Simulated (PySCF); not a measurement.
Run report: C₄H₁₁NSi₂, NMR shielding calculation

- system: C₄H₁₁NSi₂
- method: GIAO PBE0/def2-SVPD NMR shielding, non-relativistic, gas phase (PySCF 2.14.0)

Some settings of this run were made unusual or wrong on purpose. The geometry comes from this level: GFN2-xTB. Figures and captions count atoms from 1; the log counts them from 0 in places.

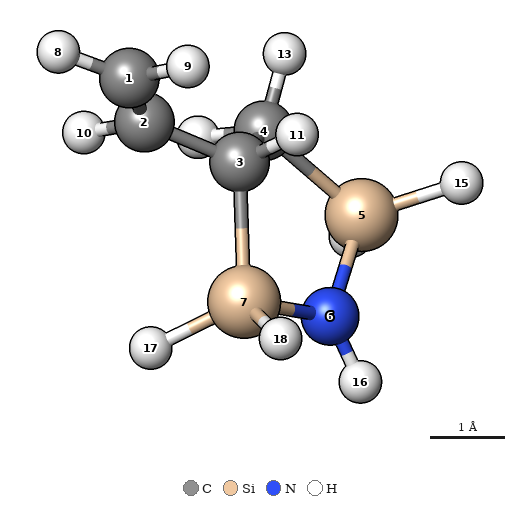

Figure 1. The input geometry (ball-and-stick view, seen at a tilt; atoms are numbered from 1 in the order of the input).

## Input
```
{"job": {"kind": "nmr", "xc": "PBE0", "basis": "def2-SVPD", "pop": false, "scf": {"diis": false, "level_shift": 0.9, "max_cycle": 92}}, "charge": 0, "multiplicity": 1}
C      2.955730    -0.326377    -0.195228
C      1.696157    -0.629864    -0.457804
C      0.513288     0.005882     0.175595
C     -0.511025    -1.030313     0.664244
Si    -2.186627    -0.176105     0.927065
N     -1.953228     1.063167    -0.266082
Si    -0.394488     1.211754    -1.003591
H      3.779760    -0.801776    -0.700740
H      3.215236     0.419106     0.539274
H      1.471496    -1.384572    -1.202602
H      0.853263     0.588358     1.037936
H     -0.621934    -1.803726    -0.099074
H     -0.138342    -1.533438     1.557840
H     -3.340990    -1.010973     0.583220
H     -2.346778     0.404615     2.266331
H     -2.706507     1.672696    -0.530082
H     -0.405506     0.755496    -2.398453
H      0.111737     2.582389    -0.909506
```

The first line tells a small driver script what to run in PySCF; the rest is the geometry in Å.

Run on 1 CPU thread, shared host.

Run as:
```bash
OMP_NUM_THREADS=1 python <driver script> task.json out
```

## Log
```
final grid: 138768 points
cycle   1  E = -791.8498298668  dE =  7.287e-01  |g| = 6.201e-01  |ddm| = 5.984e+00
cycle   2  E = -791.9576735147  dE = -1.078e-01  |g| = 2.316e-01  |ddm| = 1.293e+00
cycle   3  E = -791.9770665596  dE = -1.939e-02  |g| = 1.096e-01  |ddm| = 5.694e-01
cycle   4  E = -791.9826134689  dE = -5.547e-03  |g| = 6.249e-02  |ddm| = 3.001e-01
cycle   5  E = -791.9845845784  dE = -1.971e-03  |g| = 3.807e-02  |ddm| = 2.043e-01
cycle   6  E = -791.9853761902  dE = -7.916e-04  |g| = 2.453e-02  |ddm| = 1.376e-01
cycle   7  E = -791.9857207263  dE = -3.445e-04  |g| = 1.633e-02  |ddm| = 9.731e-02
cycle   8  E = -791.9858797270  dE = -1.590e-04  |g| = 1.118e-02  |ddm| = 7.088e-02
cycle   9  E = -791.9859562967  dE = -7.657e-05  |g| = 7.792e-03  |ddm| = 5.265e-02
cycle  10  E = -791.9859943276  dE = -3.803e-05  |g| = 5.511e-03  |ddm| = 3.950e-02
cycle  11  E = -791.9860136469  dE = -1.932e-05  |g| = 3.937e-03  |ddm| = 2.972e-02
cycle  12  E = -791.9860236261  dE = -9.979e-06  |g| = 2.835e-03  |ddm| = 2.235e-02
cycle  13  E = -791.9860288471  dE = -5.221e-06  |g| = 2.053e-03  |ddm| = 1.677e-02
cycle  14  E = -791.9860316065  dE = -2.759e-06  |g| = 1.494e-03  |ddm| = 1.255e-02
cycle  15  E = -791.9860330772  dE = -1.471e-06  |g| = 1.092e-03  |ddm| = 9.378e-03
cycle  16  E = -791.9860338667  dE = -7.895e-07  |g| = 8.007e-04  |ddm| = 6.993e-03
cycle  17  E = -791.9860342934  dE = -4.266e-07  |g| = 5.890e-04  |ddm| = 5.208e-03
cycle  18  E = -791.9860345253  dE = -2.319e-07  |g| = 4.345e-04  |ddm| = 3.875e-03
cycle  19  E = -791.9860346521  dE = -1.268e-07  |g| = 3.215e-04  |ddm| = 2.883e-03
cycle  20  E = -791.9860347218  dE = -6.971e-08  |g| = 2.385e-04  |ddm| = 2.145e-03
cycle  21  E = -791.9860347604  dE = -3.854e-08  |g| = 1.774e-04  |ddm| = 1.596e-03
cycle  22  E = -791.9860347818  dE = -2.141e-08  |g| = 1.323e-04  |ddm| = 1.189e-03
cycle  23  E = -791.9860347938  dE = -1.197e-08  |g| = 9.898e-05  |ddm| = 8.857e-04
cycle  24  E = -791.9860348005  dE = -6.721e-09  |g| = 7.423e-05  |ddm| = 6.608e-04
cycle  25  E = -791.9860348043  dE = -3.796e-09  |g| = 5.582e-05  |ddm| = 4.935e-04
cycle  26  E = -791.9860348064  dE = -2.155e-09  |g| = 4.208e-05  |ddm| = 3.691e-04
cycle  27  E = -791.9860348077  dE = -1.231e-09  |g| = 3.182e-05  |ddm| = 2.764e-04
cycle  28  E = -791.9860348084  dE = -7.065e-10  |g| = 2.412e-05  |ddm| = 2.073e-04
level shift removed, Fock matrix diagonalised once more
converged SCF energy = -791.9860348084

GIAO shielding tensors (ppm)
atom      isotropic    diamagn.    paramagn.     s11        s22        s33       span
  0 C       86.779     282.259    -195.480    -14.236    104.744    169.829    184.065
  1 C       51.432     248.790    -197.358    -60.924     62.037    153.183    214.107
  2 C      161.719     264.668    -102.949    146.710    154.345    184.101     37.391
  3 C      178.344     245.363     -67.019    162.389    176.775    195.869     33.480
  4 Si     432.268     882.886    -450.618    385.188    429.092    482.523     97.335
  5 N      261.869     284.591     -22.722    235.170    246.156    304.281     69.112
  6 Si     433.975     886.696    -452.722    394.532    421.524    485.868     91.336
  7 H       26.788      25.584       1.204     23.830     25.626     30.908      7.079
  8 H       26.568      38.761     -12.193     23.133     25.789     30.782      7.649
  9 H       25.706      35.140      -9.435     22.881     24.930     29.306      6.424
 10 H       29.391      39.508     -10.117     26.169     27.887     34.117      7.948
 11 H       30.745      30.916      -0.171     26.375     29.057     36.804     10.429
 12 H       30.550      32.679      -2.129     26.069     28.270     37.312     11.243
 13 H       26.578      27.648      -1.070     23.307     24.049     32.377      9.071
 14 H       26.611      29.169      -2.557     23.132     23.959     32.743      9.612
 15 H       32.388      36.163      -3.776     23.391     28.233     45.539     22.149
 16 H       26.924      31.223      -4.299     23.491     24.812     32.470      8.980
 17 H       26.785      30.803      -4.018     23.586     24.591     32.176      8.589
```

## What the run reported

```json
{"quantity": "outcome", "value": "converged"}
{"quantity": "total energy", "value": "−791.986035 hartree"}
{"quantity": "HOMO", "value": "−7.03 eV"}
{"quantity": "LUMO", "value": "0.19 eV"}
{"quantity": "dipole moment", "value": "0.54 D"}
{"quantity": "isotropic shielding, C", "value": "51.4 to 178.3 ppm"}
{"quantity": "isotropic shielding, Si", "value": "432.3 to 434.0 ppm"}
{"quantity": "isotropic shielding, N", "value": "261.9 ppm"}
{"quantity": "isotropic shielding, H", "value": "25.7 to 32.4 ppm"}
{"quantity": "wall time", "value": "60 s"}
{"quantity": "peak memory", "value": "0.89 GiB"}
```

Some settings of this run were drawn to be unusual or wrong. It converged; results that depend on the unusual settings are not reference values.

Hardware used: one thread of AMD EPYC 7B13. The machine was shared with other jobs.
